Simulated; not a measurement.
# Sc on Al(111): change of the work function, part 3 of 6

Aim: the work function of Al(111) at several coverages of Sc (top site), and the dipole that each adsorbate carries.

Plane-wave DFT, LDA, built-in PAW.

So far, work function, upper face (eV): step 2 (the clean slab) 4.16.

## 3. The covered slab, k-mesh 3×3×1, coverage 0.0625 ML (continued)

Relaxation path:

```
step  energy less that of the first step (eV)  largest force component (eV/Å)
   1                                   0.0000                          1.7218
   2                                  -0.3488                          1.8028
   3                                  -0.6994                          1.7084
   4                                  -1.0133                          1.1229
   5                                  -1.2724                          0.7066
   6                                  -1.5012                          0.7539
   7                                  -1.6777                          0.1727
   8                                  -1.6967                          0.0193
```

Forces are held to the 6 operations that the run works with; a distortion that breaks them can't arise in this run.

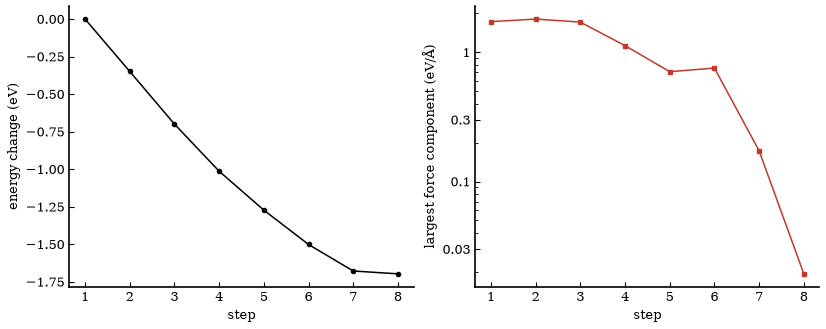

Energy and largest force along the relaxation.

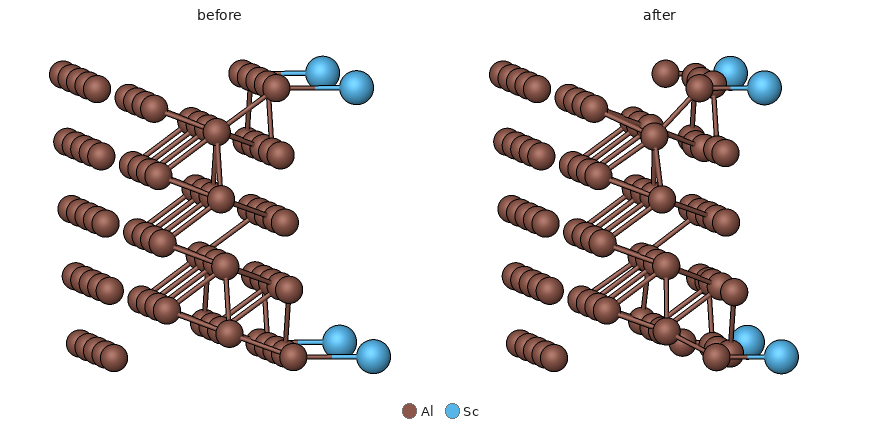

Before and after, at one scale.

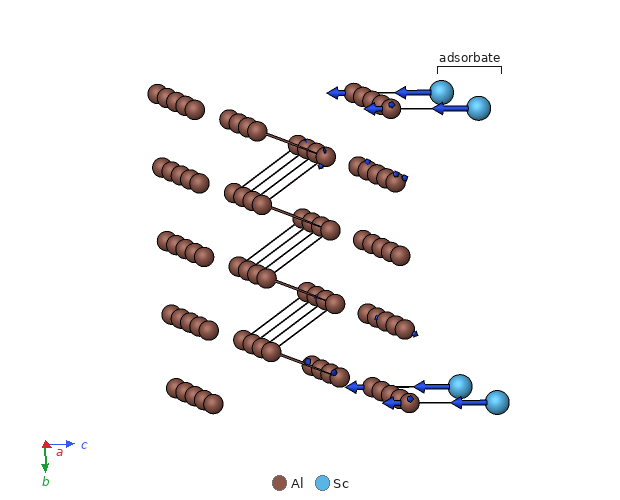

Displacements in the relaxation, scaled; the longest in the cell stands for 1.22 Å. Some periodic images of atoms are drawn too.

The atoms that moved most (Å):

| atom | dx | dy | dz | length |
| --- | --- | --- | --- | --- |
| Sc65 | 0.000 | 0.000 | -1.224 | 1.224 |
| Al4 | 0.000 | 0.000 | -0.638 | 0.638 |
| Al32 | -0.046 | 0.088 | 0.188 | 0.213 |
| Al8 | -0.053 | -0.084 | 0.188 | 0.213 |
| Al20 | -0.099 | -0.004 | 0.188 | 0.213 |
| Al16 | 0.046 | 0.088 | 0.188 | 0.213 |
| Al52 | 0.099 | -0.004 | 0.188 | 0.213 |
| Al56 | 0.053 | -0.084 | 0.188 | 0.213 |

Numbers from this step:

```yaml
energy_at_zero_smearing: -34897.3115 eV
work_function_upper_face: 3.623 eV
work_function_lower_face: 4.163 eV
dipole_along_the_normal: 0.3397 e·Å
step_between_the_vacuum_levels: -0.5409 eV
```

Running mean over 2.338 Å of the planar mean; the ramp of the sawtooth is left out. The electron's electrostatic potential energy less the Fermi level by z:

```
z (Å)  electron's electrostatic potential energy less the Fermi level (eV)
    4                                                                 4.16
    6                                                                 4.07
    8                                                                -1.29
   10                                                                -4.52
   12                                                                -4.90
   14                                                                -4.68
   16                                                                -4.27
   18                                                                 2.28
   20                                                                 3.58
   22                                                                 3.62
   24                                                                 3.62
```

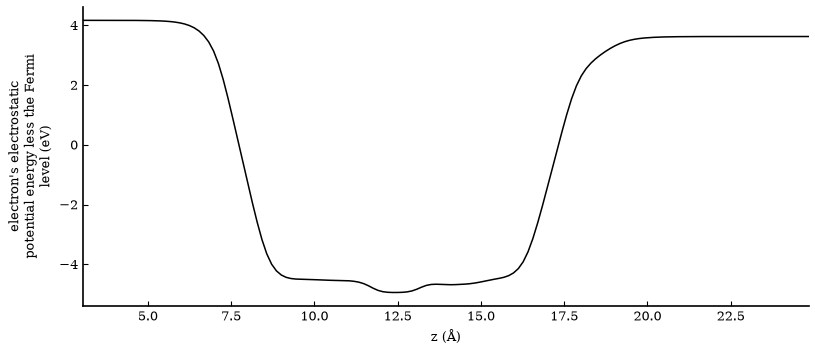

Electron's electrostatic potential energy less the Fermi level, plotted against z.

The relaxation took 8 steps and lowered the energy by 1.7 eV; the largest force on the free atoms ends at 0.019 eV/Å.

The covered face has 3.62 eV, -0.54 eV against the clean one; the bare back face has moved by +0.03 eV, a measure of how thin the slab is.

## 4. Adsorbate added, k-mesh 4×4×1, coverage 0.111 ML

System of this step: Sc/Al(111). The cell holds 37 atoms: 36 Al and 1 Sc. Its edges and angles: a = 8.591 Å, b = 8.591 Å, c = 27.889 Å, α = 90.0°, β = 90.0°, γ = 60.0°. Vacuum lies along c.

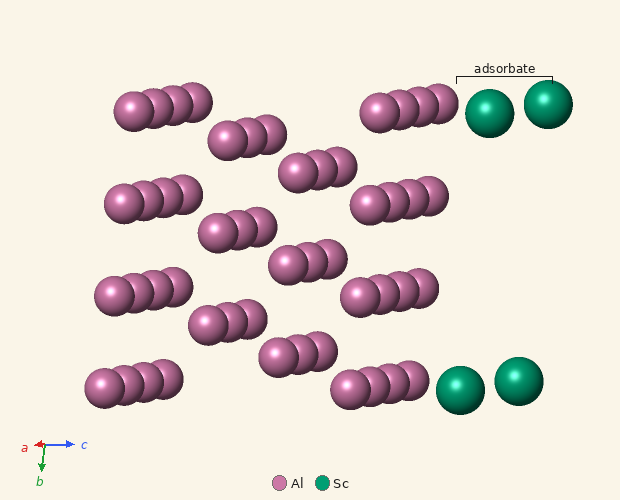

The cell of this step (aluminium pink, scandium teal). Some periodic images of atoms are drawn too.

Another coverage, to see how the dipoles act on each other as their distance changes.

Input file input.yaml:

```yaml
crystal:
  lattice:
    - [8.5913473915, 0.0, 0.0]
    - [4.2956736957, 7.4403250937, 0.0]
    - [0.0, 0.0, 27.8889911689]
  atoms:
    - { symbol: Al, position: [0.0, 0.0, 0.3227079798] }
    - { symbol: Al, position: [0.1111111111, 0.1111111111, 0.4065499724] }
    - { symbol: Al, position: [0.2222222222, 0.2222222222, 0.4863217039] }
    - { symbol: Al, position: [0.0, 0.0, 0.567732661] }
    - { symbol: Al, position: [0.0, 0.3333333333, 0.3227079798] }
    - { symbol: Al, position: [0.1111111111, 0.4444444444, 0.4065499724] }
    - { symbol: Al, position: [0.2222222222, 0.5555555556, 0.4863217039] }
    - { symbol: Al, position: [0.0, 0.3333333333, 0.567732661] }
    - { symbol: Al, position: [0.0, 0.6666666667, 0.3227079798] }
    - { symbol: Al, position: [0.1111111111, 0.7777777778, 0.4065499724] }
    - { symbol: Al, position: [0.2222222222, 0.8888888889, 0.4863217039] }
    - { symbol: Al, position: [0.0, 0.6666666667, 0.567732661] }
    - { symbol: Al, position: [0.3333333333, 0.0, 0.3227079798] }
    - { symbol: Al, position: [0.4444444444, 0.1111111111, 0.4065499724] }
    - { symbol: Al, position: [0.5555555556, 0.2222222222, 0.4863217039] }
    - { symbol: Al, position: [0.3333333333, 0.0, 0.567732661] }
    - { symbol: Al, position: [0.3333333333, 0.3333333333, 0.3227079798] }
    - { symbol: Al, position: [0.4444444444, 0.4444444444, 0.4065499724] }
    - { symbol: Al, position: [0.5555555556, 0.5555555556, 0.4863217039] }
    - { symbol: Al, position: [0.3333333333, 0.3333333333, 0.567732661] }
    - { symbol: Al, position: [0.3333333333, 0.6666666667, 0.3227079798] }
    - { symbol: Al, position: [0.4444444444, 0.7777777778, 0.4065499724] }
    - { symbol: Al, position: [0.5555555556, 0.8888888889, 0.4863217039] }
    - { symbol: Al, position: [0.3333333333, 0.6666666667, 0.567732661] }
    - { symbol: Al, position: [0.6666666667, 0.0, 0.3227079798] }
    - { symbol: Al, position: [0.7777777778, 0.1111111111, 0.4065499724] }
    - { symbol: Al, position: [0.8888888889, 0.2222222222, 0.4863217039] }
    - { symbol: Al, position: [0.6666666667, 0.0, 0.567732661] }
    - { symbol: Al, position: [0.6666666667, 0.3333333333, 0.3227079798] }
    - { symbol: Al, position: [0.7777777778, 0.4444444444, 0.4065499724] }
    - { symbol: Al, position: [0.8888888889, 0.5555555556, 0.4863217039] }
    - { symbol: Al, position: [0.6666666667, 0.3333333333, 0.567732661] }
    - { symbol: Al, position: [0.6666666667, 0.6666666667, 0.3227079798] }
    - { symbol: Al, position: [0.7777777778, 0.7777777778, 0.4065499724] }
    - { symbol: Al, position: [0.8888888889, 0.8888888889, 0.4863217039] }
    - { symbol: Al, position: [0.6666666667, 0.6666666667, 0.567732661] }
    - { symbol: Sc, position: [0.0, 0.0, 0.6772920202] }
kpoints:
  mp_grid: { grid: [4, 4, 1] }
hamiltonian:
  xc: lda
scf:
  occupations: { method: fermi_dirac, width: 0.1 }
  convergence: { dr2_threshold: 1.0e-08 }
efield:
  axis: 3
  dipole_correction: true
  ramp_position: 0.97
  ramp_width: 0.06
relax:
  f_tol: 0.02
  max_steps: 60
  constraints:
    - { sites: [0, 1, 4, 5, 8, 9, 12, 13, 16, 17, 20, 21, 24, 25, 28, 29, 32, 33] }
output:
  bader: true
  write_potential: true
  write_density: true
  volumetric_format: npy
```

On the command line:

```bash
> dft run input.yaml --threads 4 --pin off --max-ram 6144MiB --backend cpu --events-out ev --progress --plain --runs-dir out
```

Numbers of over 12 decimals in the logs are rounded to 6 here.

What it wrote:

```text
[...]
Crystal: 37 atoms, lattice volume = 1782.732 Å³
Basis set: ecut = 420 eV, 34815 PW (Γ)
Bands: 97, of which v1, the nominal top of the filled ones, is band 60 counted from 1 (59 counted from 0)
Symmetry: 6 space group operations
[...]
k-points: 4 of 16 (time reversal used)
[...]
SCF iter   1: F=—  HF=-20541.915665 eV  |F-HF|=—  |Δ(HF+E_count)|=         —  Δρ=9.13e-3  dr2=8.62e0  ethr=1.77e-3  p=0.339 e·Å  D=3.44e-2 V/Å  ΔV_dip=-0.96 eV  dr2_dipole=2.65e0  V_vac-E_F(+/−)=3.25/4.21 eV  ⟨swp⟩=16.0  Hψ=2719  notcnv=0  defer=1
[...]
SCF iter  10: F=-20541.755334 eV  HF=-20541.755334 eV  |F-HF|=4.11e-10  |Δ(HF+E_count)|=   6.41e-9  Δρ=5.17e-7  dr2=9.23e-9  ethr=8.40e-12  p=0.274 e·Å  D=2.78e-2 V/Å  ΔV_dip=-0.78 eV  dr2_dipole=1.29e-10  V_vac-E_F(+/−)=3.33/4.10 eV  ⟨swp⟩=10.8  Hψ=3096  notcnv=0
SCF 1 converged in 10 iterations: F = -20541.755334 eV  dr2 = 9.23e-9
[...]
relax step   1: F+E_penalty+E_count = -20541.75533399 eV  Δ(F+E_penalty+E_count) = +0.000e0 eV  max|allowed force component| = 1.728e0 eV/Å  Δτ_max = 0.0000 Å  (10 SCF iters, accepted)
[...]
SCF iter  10: F=-20542.097599 eV  HF=-20542.097599 eV  |F-HF|=2.98e-10  |Δ(HF+E_count)|=   2.02e-9  Δρ=8.14e-8  dr2=1.67e-10  ethr=8.40e-12  p=0.286 e·Å  D=2.91e-2 V/Å  ΔV_dip=-0.81 eV  dr2_dipole=2.02e-11  V_vac-E_F(+/−)=3.30/4.11 eV  ⟨swp⟩=10.2  Hψ=2290  notcnv=0
SCF 2 converged in 10 iterations: F = -20542.097599 eV  dr2 = 1.67e-10
relax step   2: F+E_penalty+E_count = -20542.09759912 eV  Δ(F+E_penalty+E_count) = -3.423e-1 eV  max|allowed force component| = 1.802e0 eV/Å  Δτ_max = 0.1945 Å  (10 SCF iters, accepted)
SCF iter   1: F=—  HF=-20542.464947 eV  |F-HF|=—  |Δ(HF+E_count)|=         —  Δρ=1.99e-3  dr2=1.09e-1  ethr=1.06e-3  p=0.286 e·Å  D=2.91e-2 V/Å  ΔV_dip=-0.81 eV  dr2_dipole=1.00e-2  V_vac-E_F(+/−)=3.31/4.12 eV  ⟨swp⟩=4.8  Hψ=1039  notcnv=0  defer=4
[...]
SCF iter   9: F=-20542.442509 eV  HF=-20542.442509 eV  |F-HF|=4.92e-9  |Δ(HF+E_count)|=   4.98e-9  Δρ=4.05e-7  dr2=7.82e-9  ethr=8.40e-12  p=0.297 e·Å  D=3.01e-2 V/Å  ΔV_dip=-0.84 eV  dr2_dipole=4.27e-10  V_vac-E_F(+/−)=3.29/4.13 eV  ⟨swp⟩=10.8  Hψ=2597  notcnv=0
SCF 3 converged in 9 iterations: F = -20542.442509 eV  dr2 = 7.82e-9
relax step   3: F+E_penalty+E_count = -20542.44250920 eV  Δ(F+E_penalty+E_count) = -3.449e-1 eV  max|allowed force component| = 1.698e0 eV/Å  Δτ_max = 0.1946 Å  (9 SCF iters, accepted)
[...]
relax step   4: F+E_penalty+E_count = -20542.74819044 eV  Δ(F+E_penalty+E_count) = -3.057e-1 eV  max|allowed force component| = 1.071e0 eV/Å  Δτ_max = 0.1949 Å  (9 SCF iters, accepted)
[...]
relax step   5: F+E_penalty+E_count = -20543.00679256 eV  Δ(F+E_penalty+E_count) = -2.586e-1 eV  max|allowed force component| = 6.429e-1 eV/Å  Δτ_max = 0.1949 Å  (9 SCF iters, accepted)
[...]
relax step   6: F+E_penalty+E_count = -20543.28430991 eV  Δ(F+E_penalty+E_count) = -2.775e-1 eV  max|allowed force component| = 4.486e-1 eV/Å  Δτ_max = 0.2000 Å  (9 SCF iters, accepted)
[...]
relax step   7: F+E_penalty+E_count = -20543.41304514 eV  Δ(F+E_penalty+E_count) = -1.287e-1 eV  max|allowed force component| = 1.287e-1 eV/Å  Δτ_max = 0.1952 Å  (9 SCF iters, accepted)
[...]
relax step   8: F+E_penalty+E_count = -20543.42493939 eV  Δ(F+E_penalty+E_count) = -1.189e-2 eV  max|allowed force component| = 5.927e-2 eV/Å  Δτ_max = 0.0571 Å  (8 SCF iters, accepted)
SCF iter   1: F=—  HF=-20543.427983 eV  |F-HF|=—  |Δ(HF+E_count)|=         —  Δρ=3.44e-4  dr2=1.17e-2  ethr=2.04e-5  p=0.311 e·Å  D=3.15e-2 V/Å  ΔV_dip=-0.88 eV  dr2_dipole=1.46e-3  V_vac-E_F(+/−)=3.31/4.19 eV  ⟨swp⟩=2.0  Hψ=845  notcnv=0  defer=7
[...]
SCF iter   7: F=-20543.427008 eV  HF=-20543.427008 eV  |F-HF|=3.60e-10  |Δ(HF+E_count)|=   3.98e-9  Δρ=1.90e-7  dr2=1.46e-9  ethr=8.40e-12  p=0.310 e·Å  D=3.15e-2 V/Å  ΔV_dip=-0.88 eV  dr2_dipole=5.86e-11  V_vac-E_F(+/−)=3.31/4.19 eV  ⟨swp⟩=10.2  Hψ=2311  notcnv=0
SCF 9 converged in 7 iterations: F = -20543.427008 eV  dr2 = 1.46e-9
relax step   9: F+E_penalty+E_count = -20543.42700759 eV  Δ(F+E_penalty+E_count) = -2.068e-3 eV  max|allowed force component| = 4.213e-3 eV/Å  Δτ_max = 0.0186 Å  (7 SCF iters, accepted)
[...]
SCF converged after 7 iterations
Free energy (F): -20543.427008 eV
[...]
Internal energy: -20542.830261 eV  (E = F + TS)
E sigma→0 (E₀):  -20543.128634 eV
Entropy (-TS):   -0.596747 eV (-16.128 meV/atom)
Fermi energy:    0.310570 eV
Dipole field:    D = 0.031511 V/Å  (p = 0.310447 e·Å, saw-weighted, corrected)
Work function:   Φ+ = 3.3078 eV   Φ− = 4.1866 eV
[...]
--- Forces (eV/Å), atoms counted from 1 ---
  atom   1  Al     0.00000000     0.00000000     0.11730369
  atom   2  Al     0.01608774     0.00928826    -0.21017499
  atom   3  Al    -0.00026129    -0.00015086    -0.00195989
  atom   4  Al     0.00000000     0.00000000     0.00252987
  atom   5  Al    -0.01073911    -0.04558718     0.16116825
  atom   6  Al     0.01237673    -0.00714571     0.03826681
  atom   7  Al    -0.00000000     0.00030171    -0.00195989
  atom   8  Al    -0.00040013     0.00044422    -0.00041457
  atom   9  Al     0.03411010     0.03209394     0.16116825
  atom  10  Al     0.00000000    -0.01857652    -0.21017499
  atom  11  Al     0.00084609    -0.00048849     0.00184252
  atom  12  Al    -0.00058477     0.00012442    -0.00041457
  atom  13  Al    -0.04484921     0.01349325     0.16116825
  atom  14  Al    -0.00000000     0.01429142     0.03826681
  atom  15  Al     0.00026129    -0.00015086    -0.00195989
  atom  16  Al     0.00018464    -0.00056864    -0.00041457
  atom  17  Al     0.00000000     0.00000000     0.13107585
  atom  18  Al    -0.01237673    -0.00714571     0.03826681
  atom  19  Al    -0.00035690    -0.00020606    -0.00421267
  atom  20  Al    -0.00000000    -0.00000000     0.00104530
  atom  21  Al    -0.03411010     0.03209394     0.16116825
  atom  22  Al     0.24557683    -0.14178385    -0.27300518
  atom  23  Al    -0.00000000     0.00041211    -0.00421267
  atom  24  Al     0.00058477     0.00012442    -0.00041457
  atom  25  Al     0.04484921     0.01349325     0.16116825
  atom  26  Al    -0.01608774     0.00928826    -0.21017499
  atom  27  Al    -0.00000000     0.00097698     0.00184252
  atom  28  Al    -0.00018464    -0.00056864    -0.00041457
  atom  29  Al     0.01073911    -0.04558718     0.16116825
  atom  30  Al    -0.00000000     0.28356770    -0.27300518
  atom  31  Al     0.00035690    -0.00020606    -0.00421267
  atom  32  Al     0.00040013     0.00044422    -0.00041457
  atom  33  Al     0.00000000     0.00000000     0.13227794
  atom  34  Al    -0.24557683    -0.14178385    -0.27300518
  atom  35  Al    -0.00084609    -0.00048849     0.00184252
  atom  36  Al    -0.00000000    -0.00000000     0.00069980
  atom  37  Sc     0.00000000    -0.00000000    -0.00247895
  max |Σ_I F_I| component: 7.55e-4 eV/Å
--- Band table (eV) ---
  k-point 0: bands = [... 56 lower, -0.2972, -0.2972, -0.1320, -0.1320, -0.0575, 0.0284, 0.2375, 0.4944, ... 33 higher]
  k-point 1: bands = [... 56 lower, -0.0406, -0.0125, 0.0424, 0.1113, 0.1982, 0.2570, 0.5357, 0.7009, ... 33 higher]
  k-point 2: bands = [... 56 lower, 0.2364, 0.3264, 0.3298, 0.3797, 0.4186, 0.5877, 0.8941, 1.0545, ... 33 higher]
  k-point 3: bands = [... 56 lower, 0.2225, 0.2611, 0.4380, 0.4850, 0.5366, 0.5996, 0.6704, 0.7535, ... 33 higher]
--- Relaxed structure (9 steps of the walk, 9 accepted, 0 SCFs on fresh bases) ---
  F+E_penalty+E_count = -20543.42700759 eV   max|allowed force component| = 4.213e-3 eV/Å
  atoms:
    - { symbol: Al, position: [0.0, 0.0, 0.322708] }
    - { symbol: Al, position: [0.111111, 0.111111, 0.4065499724] }
    - { symbol: Al, position: [0.221136, 0.221136, 0.489193] }
    - { symbol: Al, position: [-7.972072955030607e-18, 0, 0.545612] }
    - { symbol: Al, position: [0.0, 0.333333, 0.322708] }
    - { symbol: Al, position: [0.111111, 0.444444, 0.4065499724] }
    - { symbol: Al, position: [0.221136, 0.557728, 0.489193] }
    - { symbol: Al, position: [8.510795330674004e-5, 0.323015, 0.575683] }
    - { symbol: Al, position: [0.0, 0.666667, 0.322708] }
    - { symbol: Al, position: [0.111111, 0.777778, 0.4065499724] }
    - { symbol: Al, position: [0.242739, 0.878630, 0.483147] }
    - { symbol: Al, position: [8.510795330674004e-5, 0.676900, 0.575683] }
    - { symbol: Al, position: [0.3333333333, 0, 0.322708] }
    - { symbol: Al, position: [0.444444, 0.111111, 0.4065499724] }
    - { symbol: Al, position: [0.557728, 0.221136, 0.489193] }
    - { symbol: Al, position: [0.323015, 8.510795330676482e-5, 0.575683] }
    - { symbol: Al, position: [0.333333, 0.333333, 0.322708] }
    - { symbol: Al, position: [0.444444, 0.444444, 0.4065499724] }
    - { symbol: Al, position: [0.554207, 0.554207, 0.489780] }
    - { symbol: Al, position: [0.333333, 0.333333, 0.569917] }
    - { symbol: Al, position: [0.333333, 0.666667, 0.322708] }
    - { symbol: Al, position: [0.444444, 0.777778, 0.4065499724] }
    - { symbol: Al, position: [0.554207, 0.891586, 0.489780] }
    - { symbol: Al, position: [0.323015, 0.676900, 0.575683] }
    - { symbol: Al, position: [0.6666666667, 0.0, 0.322708] }
    - { symbol: Al, position: [0.7777777778, 0.111111, 0.4065499724] }
    - { symbol: Al, position: [0.878630, 0.242739, 0.483147] }
    - { symbol: Al, position: [0.676900, 8.510795330676366e-5, 0.575683] }
    - { symbol: Al, position: [0.6666666667, 0.333333, 0.322708] }
    - { symbol: Al, position: [0.777778, 0.444444, 0.4065499724] }
    - { symbol: Al, position: [0.891586, 0.554207, 0.489780] }
    - { symbol: Al, position: [0.676900, 0.323015, 0.575683] }
    - { symbol: Al, position: [0.666667, 0.666667, 0.322708] }
    - { symbol: Al, position: [0.7777777778, 0.777778, 0.4065499724] }
    - { symbol: Al, position: [0.878630, 0.878630, 0.483147] }
    - { symbol: Al, position: [0.666667, 0.666667, 0.569988] }
    - { symbol: Sc, position: [-1.5584708752414766e-17, 0, 0.634049] }
--- Bader charges: 37 sites ---
  site symbol  charge [e]  shift [e]
     0     Al     -0.0081     0.0000
     1     Al     -0.0113     0.0000
     2     Al     -0.0072     0.0000
     3     Al     -0.2918     0.0064
     4     Al      0.0281     0.0000
     5     Al     -0.0267     0.0000
     6     Al     -0.0072     0.0000
     7     Al     -0.0374     0.0000
     8     Al      0.0281     0.0000
     9     Al     -0.0113     0.0000
    10     Al     -0.0983     0.0019
    11     Al     -0.0374     0.0000
    12     Al      0.0281     0.0000
    13     Al     -0.0267     0.0000
    14     Al     -0.0072     0.0000
    15     Al     -0.0374     0.0000
    16     Al      0.0241     0.0000
    17     Al     -0.0267     0.0000
    18     Al      0.0012     0.0000
    19     Al     -0.0323     0.0000
    20     Al      0.0281     0.0000
    21     Al     -0.0065     0.0005
    22     Al      0.0012     0.0000
    23     Al     -0.0374     0.0000
    24     Al      0.0282     0.0000
    25     Al     -0.0113     0.0000
    26     Al     -0.0983     0.0019
    27     Al     -0.0374     0.0000
    28     Al      0.0282     0.0000
    29     Al     -0.0065     0.0005
    30     Al      0.0012     0.0000
    31     Al     -0.0374     0.0000
    32     Al      0.0243     0.0000
    33     Al     -0.0066     0.0005
    34     Al     -0.0983     0.0019
    35     Al     -0.0699     0.0000
    36     Sc      0.8555     0.0021
  estimated error of the sums over rays = 4.2e-4 e
```

It took 3.9 min on 4 threads of Arm Neoverse V2, shared host; peak memory 3.1 GiB.

(Continued in part 4 of 6.)

[Logs are printed without paths, hosts, clocks, repeated set-up lines and the standing remarks that a program may print on its own settings, such as how far it seeks lower states.]

[Hosts, paths, dates, database ids (printed as entryN), source tags and the programs' standing remarks are cut or masked in the printed files.]

[Maps of the electrostatic potential energy from the program leave out the sawtooth potential of an applied field or a dipole correction, so their vacuum need not be flat; planar profiles and work functions include it.]
